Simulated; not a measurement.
**Cl2GeH2O: molecular dynamics**

Aim: follow the molecule's vibrations and see whether its bonds hold. The start is relaxed first. Runs: 150 steps of 0.25 fs under a Langevin thermostat at 1000 K; 150 steps of 0.25 fs at constant energy, with velocities drawn for 2000 K. SMILES of the start: [OH][GeH]([Cl])[Cl].

All numbers below are computed with an electronic-structure code (RHF/def2-SVP).

### 1 The structure to begin with

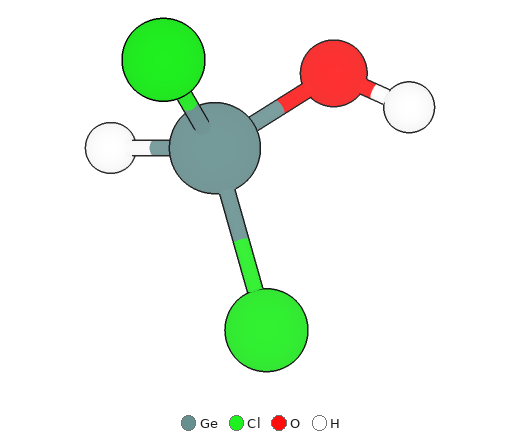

Start, viewed from a chosen angle; germanium teal, chlorine green, oxygen red, hydrogen white.

Coordinates:

```xyz
6

Ge    0.0000    0.0000    0.0000
Cl    0.0000    0.0000    2.2200
O     1.6691    0.0000   -0.5894
H     1.9855   -0.9521   -0.7061
H    -0.7300    1.2648   -0.5162
Cl   -1.0456   -1.8115   -0.7393
```

### 2 Preparing the start

Contents of input.yaml:

```yaml
crystal:
  periodic: [false, false, false]
  atoms:
    - { symbol: Ge, position_ang: [0.0, 0.0, 0.0] }
    - { symbol: Cl, position_ang: [0.0, 0.0, 2.22] }
    - { symbol: O, position_ang: [1.6691, 0.0, -0.5894] }
    - { symbol: H, position_ang: [1.9855, -0.9521, -0.7061] }
    - { symbol: H, position_ang: [-0.73, 1.2648, -0.5162] }
    - { symbol: Cl, position_ang: [-1.0456, -1.8115, -0.7393] }
basis:
  gaussian: { orbitals: def2-SVP }
hamiltonian:
  xc: hf
relax:
  f_tol: 0.02
  max_steps: 40
```

On the command line:

```sh
$ dft run input.yaml --threads 1 --pin off --max-ram 2048MiB --backend cpu --events-out ev --progress --plain --runs-dir out
```

The log of the run, cut to the lines that bear on the results:

```text
Warning: RAYON_NUM_THREADS=1 ignored (pool sized by the plan → 1); use --threads N
[...]
Functional definition: HF
[...]
922 factors; integrals over basis functions are off by at most 3.9e-4 eV
[...]
mean field -83535.86561868 eV, -3069.8864388430 hartree, gradient 1.0e-5 eV, S^2 0.000000; 0 other end points of the search recorded, 0 dependent functions left out
[...]
reference -83535.86561868 eV, -3069.8864388430 hartree; 38, 38 occupied and 54, 54 virtual orbitals, 922 factors
relax step   1: F+E_penalty+E_count = -83535.86561868 eV  Δ(F+E_penalty+E_count) = +0.000e0 eV  max|allowed force component| = 3.291e0 eV/Å  Δτ_max = 0.0000 Å  (35 SCF iters, accepted)
[...]
relax step   5: F+E_penalty+E_count = -83536.14470289 eV  Δ(F+E_penalty+E_count) = -1.064e-2 eV  max|allowed force component| = 4.249e-2 eV/Å  Δτ_max = 0.1031 Å  (32 SCF iters, accepted)
[...]
relax step   6: F+E_penalty+E_count = -83536.14489641 eV  Δ(F+E_penalty+E_count) = -1.935e-4 eV  max|allowed force component| = 1.923e-3 eV/Å  Δτ_max = 0.0189 Å  (35 SCF iters, accepted)
922 factors; integrals over basis functions are off by at most 3.6e-4 eV
mean field -83536.14489641 eV, -3069.8967021105 hartree, gradient 2.1e-5 eV, S^2 0.000000; 1 other end points of the search recorded, 0 dependent functions left out
[...]
reference -83536.14489641 eV, -3069.8967021105 hartree; 38, 38 occupied and 54, 54 virtual orbitals, 922 factors
Total energy: -83536.14489641 eV, -3069.8967021105 hartree
Atom 0 at    -0.034171    -0.014557    -0.042189 Å, force     0.001100    -0.001862    -0.000258 eV/Å
Atom 1 at     0.067914    -0.089168     2.100627 Å, force     0.000560    -0.000187     0.000231 eV/Å
Atom 2 at     1.570181    -0.076818    -0.698856 Å, force     0.000722    -0.000505    -0.001129 eV/Å
Atom 3 at     2.112598    -0.826856    -0.502927 Å, force    -0.000934     0.001923     0.001611 eV/Å
Atom 4 at    -0.706152     1.254186    -0.506856 Å, force    -0.000118     0.000503    -0.000264 eV/Å
Atom 5 at    -1.131371    -1.745587    -0.680800 Å, force    -0.001331     0.000127    -0.000192 eV/Å
Dipole moment:     0.112955     0.065521    -0.093297 e Å
```

Wall time 15 s (1 thread of Arm Neoverse V1, shared host); peak memory 0.19 GiB.

The steps of the relaxation:

| step | energy from step 1 (eV) | largest force component (eV/Å) |
| --- | --- | --- |
| 1 | 0.0000 | 3.2907 |
| 2 | -0.2229 | 1.2074 |
| 3 | -0.2516 | 0.7019 |
| 4 | -0.2684 | 0.1855 |
| 5 | -0.2791 | 0.0425 |
| 6 | -0.2793 | 0.0019 |

Step 1 is the start.

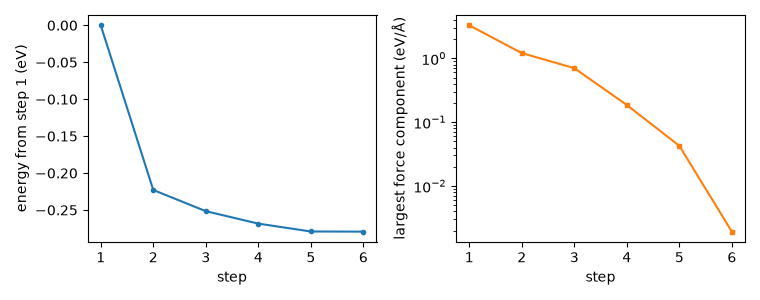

How energy and force went from step to step.

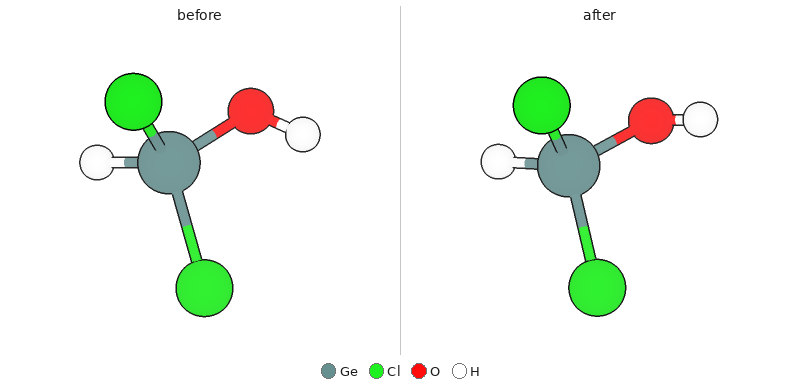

The structure before (left) and after (right), drawn at the same scale.

After: Bond lengths: Ge1–Cl2 2.147 Å, Ge1–O3 1.735 Å, O3–H4 0.946 Å, Ge1–H5 1.509 Å, Ge1–Cl6 2.147 Å. Angles: Cl2–Ge1–O3 109.4°, Cl2–Ge1–H5 111.0°, Cl2–Ge1–Cl6 107.1°, O3–Ge1–H5 109.0°, O3–Ge1–Cl6 109.3°, H5–Ge1–Cl6 111.0°, Ge1–O3–H4 118.7°.

### 3 Run 1

150 steps of 0.25 fs under a Langevin thermostat at 1000 K, from the relaxed start.

Contents of input.yaml:

```yaml
crystal:
  periodic: [false, false, false]
  atoms:
    - { symbol: Ge, position_ang: [-0.034171, -0.014557, -0.042189] }
    - { symbol: Cl, position_ang: [0.067914, -0.089168, 2.100627] }
    - { symbol: O, position_ang: [1.570181, -0.076818, -0.698856] }
    - { symbol: H, position_ang: [2.112598, -0.826856, -0.502927] }
    - { symbol: H, position_ang: [-0.706152, 1.254186, -0.506856] }
    - { symbol: Cl, position_ang: [-1.131371, -1.745587, -0.6808] }
basis:
  gaussian: { orbitals: def2-SVP }
hamiltonian:
  xc: hf
md:
  timestep: 0.25
  n_steps: 150
  ensemble: nvt_langevin
  temperature: 1000.0
  initial_velocities: maxwell_boltzmann
  seed: 523796
  friction: 0.001
```

On the command line:

```sh
$ dft run input.yaml --threads 1 --pin off --max-ram 2048MiB --backend cpu --events-out ev --progress --plain --runs-dir out
```

The log of the run, cut to the lines that bear on the results:

```text
Warning: RAYON_NUM_THREADS=1 ignored (pool sized by the plan → 1); use --threads N
[...]
Functional definition: HF
[...]
923 factors; integrals over basis functions are off by at most 3.6e-4 eV
[...]
mean field -83536.14493384 eV, -3069.8967034858 hartree, gradient 1.3e-5 eV, S^2 0.000000; 0 other end points of the search recorded, 0 dependent functions left out
[...]
reference -83536.14493384 eV, -3069.8967034858 hartree; 38, 38 occupied and 54, 54 virtual orbitals, 923 factors
md step     0: t =     0.00 fs  T =   833.3 K  F+E_penalty+E_count = -83536.14493384 eV  E_kin = 0.646300 eV  (34 SCF iters)
[...]
md step    18: t =     4.50 fs  T =   664.6 K  F+E_penalty+E_count = -83535.98195015 eV  E_kin = 0.515476 eV  (34 SCF iters)
[...]
md step    36: t =     9.00 fs  T =   435.6 K  F+E_penalty+E_count = -83535.79465622 eV  E_kin = 0.337863 eV  (36 SCF iters)
[...]
md step    54: t =    13.50 fs  T =   409.2 K  F+E_penalty+E_count = -83535.73916563 eV  E_kin = 0.317362 eV  (34 SCF iters)
[...]
md step    72: t =    18.00 fs  T =   569.8 K  F+E_penalty+E_count = -83535.83131999 eV  E_kin = 0.441895 eV  (35 SCF iters)
md step    73: t =    18.25 fs  T =   587.5 K  F+E_penalty+E_count = -83535.83711357 eV  E_kin = 0.455674 eV  (34 SCF iters)
md step    74: t =    18.50 fs  T =   596.4 K  F+E_penalty+E_count = -83535.84379401 eV  E_kin = 0.462555 eV  (34 SCF iters)
```

### 4 The log goes on: dynamics from the start

The log, continued, cut to the lines that bear on the results:

```text
md step    75: t =    18.75 fs  T =   604.2 K  F+E_penalty+E_count = -83535.85145068 eV  E_kin = 0.468566 eV  (35 SCF iters)
[...]
md step    94: t =    23.50 fs  T =   784.4 K  F+E_penalty+E_count = -83535.98528657 eV  E_kin = 0.608349 eV  (34 SCF iters)
[...]
md step   113: t =    28.25 fs  T =   493.1 K  F+E_penalty+E_count = -83535.74112011 eV  E_kin = 0.382439 eV  (36 SCF iters)
[...]
md step   132: t =    33.00 fs  T =   392.1 K  F+E_penalty+E_count = -83535.68287215 eV  E_kin = 0.304104 eV  (28 SCF iters)
[...]
md step   149: t =    37.25 fs  T =   710.4 K  F+E_penalty+E_count = -83535.89695193 eV  E_kin = 0.550931 eV  (35 SCF iters)
[...]
md step   150: t =    37.50 fs  T =   715.9 K  F+E_penalty+E_count = -83535.90333722 eV  E_kin = 0.555208 eV  (34 SCF iters)
Total energy: -83535.90333722 eV, -3069.8878249738 hartree
Atom 0 at    -0.124276    -0.032122    -0.013550 Å, force     1.490275    -0.359920     0.242210 eV/Å
Atom 1 at     0.270233    -0.216868     2.127954 Å, force    -0.562881     0.063170    -0.400858 eV/Å
Atom 2 at     1.546364    -0.124120    -0.588434 Å, force    -0.982359     0.358978    -0.046575 eV/Å
Atom 3 at     2.161072    -0.185379     0.126855 Å, force     0.158597    -0.022574    -0.014312 eV/Å
Atom 4 at    -0.978851     1.120106    -0.427382 Å, force     0.147988     0.673228     0.195336 eV/Å
Atom 5 at    -1.174628    -1.645382    -0.882456 Å, force    -0.251621    -0.712882     0.024200 eV/Å
Dipole moment:    -0.007716     0.337042     0.089063 e Å
```

Wall time 4.8 min (1 thread of Arm Neoverse V1, shared host); peak memory 0.18 GiB.

### 5 The trajectory

The trajectory, every 6 steps (energies from step 0):

| time (fs) | T (K) | potential energy change (meV/atom) |
| --- | --- | --- |
| 0.0 | 833 | 0.0 |
| 1.5 | 806 | 5.8 |
| 3.0 | 740 | 17.6 |
| 4.5 | 665 | 27.2 |
| 6.0 | 563 | 37.9 |
| 7.5 | 498 | 48.6 |
| 9.0 | 436 | 58.4 |
| 10.5 | 361 | 67.9 |
| 12.0 | 356 | 71.3 |
| 13.5 | 409 | 67.6 |
| 15.0 | 452 | 63.0 |
| 16.5 | 531 | 57.3 |
| 18.0 | 570 | 52.3 |
| 19.5 | 628 | 44.0 |
| 21.0 | 743 | 32.0 |
| 22.5 | 806 | 25.5 |
| 24.0 | 765 | 28.8 |
| 25.5 | 691 | 42.0 |
| 27.0 | 555 | 57.8 |
| 28.5 | 472 | 69.0 |
| 30.0 | 379 | 79.2 |
| 31.5 | 355 | 83.9 |
| 33.0 | 392 | 77.0 |
| 34.5 | 495 | 65.7 |
| 36.0 | 641 | 50.8 |
| 37.5 | 716 | 40.3 |

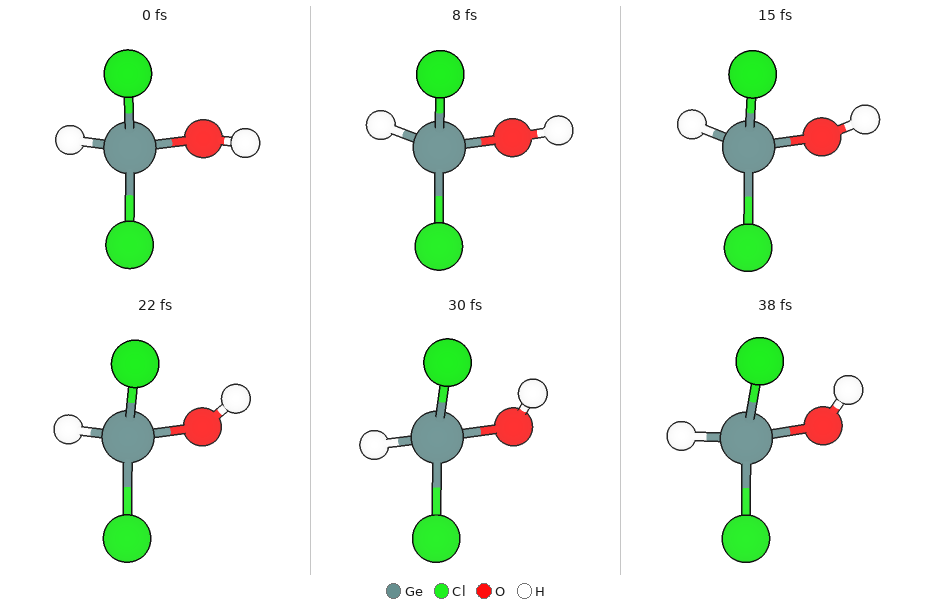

The system at six times, viewed from a chosen angle. Sticks join atoms within a bonding distance in each frame.

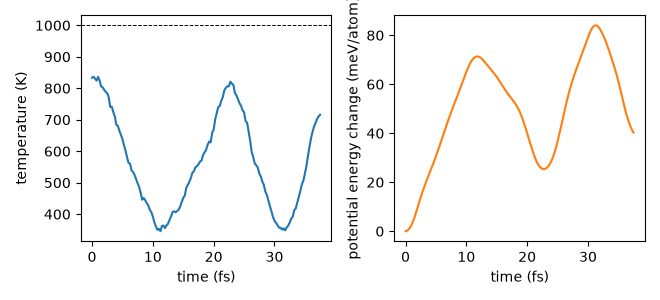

Traces against time; each panel has its own scale. The dashed line is the set temperature.

[end of part 1 of 2]
